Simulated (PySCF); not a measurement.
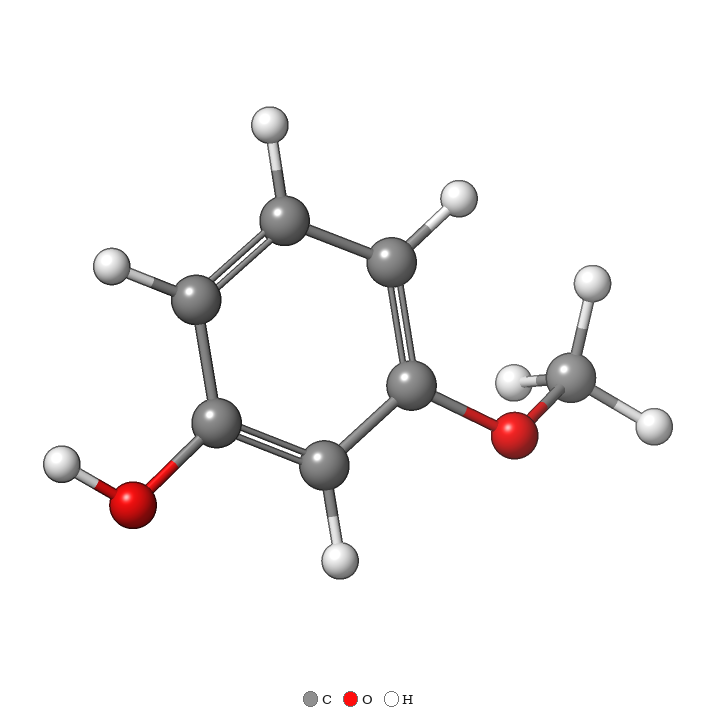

Geometry: an image of a reaction path computed with GFN2-xTB, not a minimum.

Which formula does it have?

Answer. C₇H₈O₂, 17 atoms: 7 carbon, 8 hydrogen and 2 oxygen.

Name functional groups in it.

Answer. Among them: phenol, ether.

Give a SMILES string for it.

Answer. COc1cccc(O)c1

Does it have rings?

Answer. Independent rings (smallest set): 1 of 6 members, 1 of them aromatic.

Count the bonded pairs by element.

Answer. 7 C–H, 6 C–C, 3 C–O, 1 O–H.

Cost: the PBE0/pcSseg-1 NMR shielding run behind this (17 atoms in its input) needed 27 s (wall time) on one thread of Intel Xeon at 2.6 GHz, with a peak memory of 0.88 GiB. The host was shared with other jobs.
